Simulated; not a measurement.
GaPCO (slab)

```
CELL_PARAMETERS angstrom
3.88121 0.00000 0.00000
-1.94060 3.36122 0.00000
0.00000 0.00000 17.04680
ATOMIC_POSITIONS crystal
Ga 0.33333 0.66667 0.25793
P 0.66667 0.33333 0.23465
C 0.33333 0.00000 0.46326
O 0.33333 0.00000 0.52993
```

A point of a scan over the structure, not its minimum; PAW files of the earlier set (soft_1).

The calculation used DFT PBE+D3(BJ), scalar-relativistic, plane waves, PAW.

The density is the valence pseudo-density of a PAW calculation; it isn't the true density close to the nuclei.

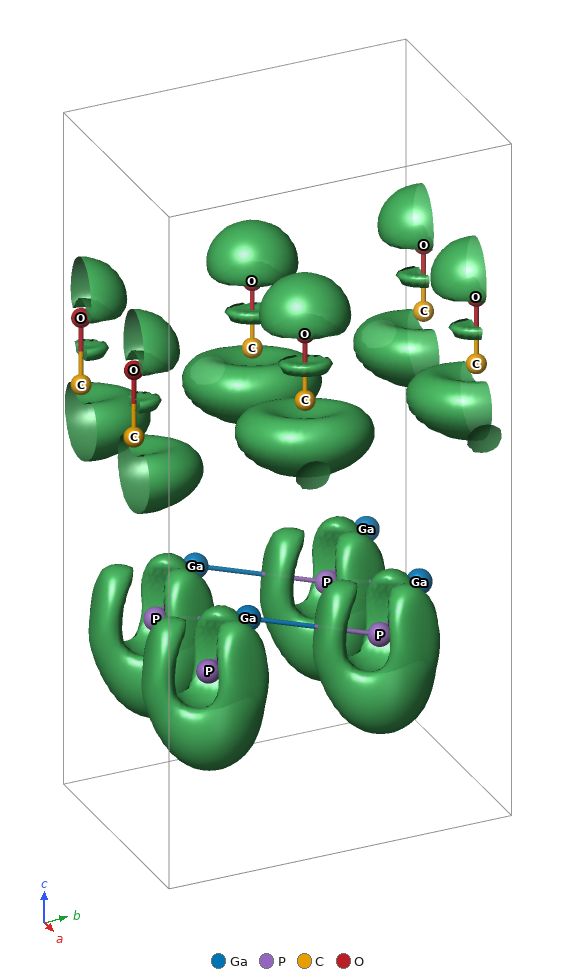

Figure 1. Isosurface of the ELF at 0.8 (green), seen slightly off an axis. Only the valence region is drawn (cores and ρ < 0.01 e/Å³ removed). Sticks mark near contacts.

Where are the electrons localised?

Answer. At this value the surface marks out one region between bonded C–O atoms (shared pairs), one lobe on C, pointing away from the bonds (lone pairs), one lobe on O, pointing away from the bonds (lone pairs, which may merge into one lobe) and one region wrapped around P (its valence shell), counted in one cell of 4 atoms. Counts are for one cell; the picture repeats the cell along the surface. Along the contacts the grid gives the following. C–O (1.14 Å): the ELF peaks at about 0.85 between the atoms (inside overlapping PAW spheres, so only a guide); a multiple bond. Ga–P (2.28 Å): the ELF peaks at about 0.90 in the valence shell of P, 0.9 Å from its nucleus, and is about 0.75 at the midpoint.

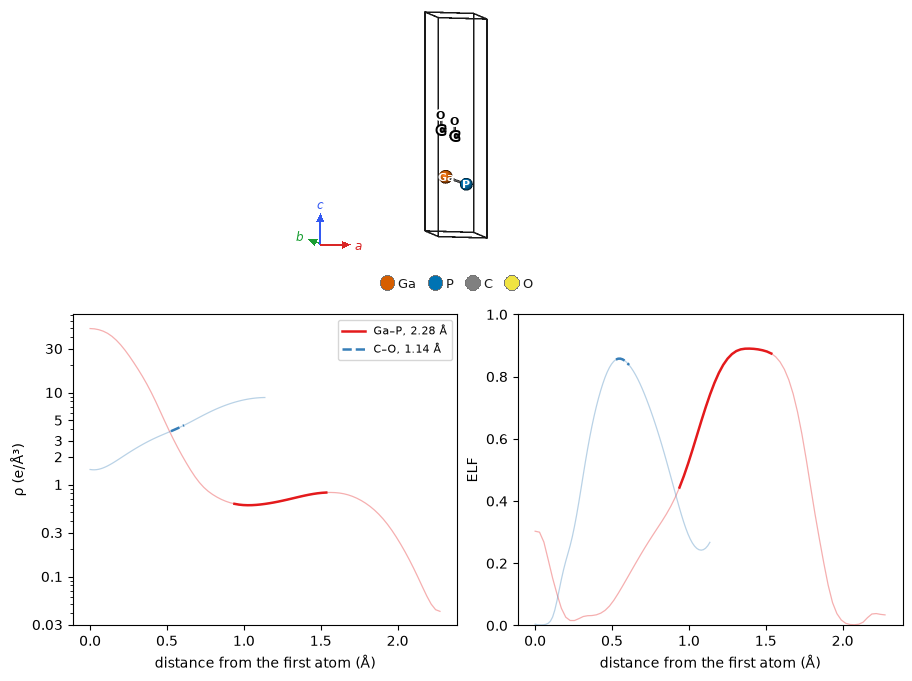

Figure 2. Valence pseudo-density and ELF along straight lines between neighbouring atoms. Thin, pale parts lie inside the atomic spheres. The structure is drawn too.

What can be read from the curves?

Answer. Ga–P (2.28 Å): ρ is about 0.62 e/Å³ halfway; the ELF peaks at about 0.90 in the valence shell of P, 0.9 Å from its nucleus, and is about 0.75 at the midpoint.
C–O (1.14 Å): ρ at the midpoint is about 4.1 e/Å³; the ELF peaks at about 0.85 between the atoms (inside overlapping PAW spheres, so only a guide): a multiple bond.

Does the calculation make it a metal, or give it a gap?

Answer. It is gapped, with a Kohn–Sham gap of 1.4 eV on the k-point mesh, an upper bound to the gap of this method.

Cost: the PBE+D3(BJ) relaxation behind this (4 atoms in its input) took 2.9 min (wall time) on one thread of Intel Xeon Platinum 8488C (Sapphire Rapids), with a peak memory of 0.56 GiB. Command: `dft run input.yaml --threads 1 --pin off --max-ram 3072MiB --backend cpu --events-out ev --progress --plain --runs-dir out`. The host was shared with other jobs. The program was a development build.
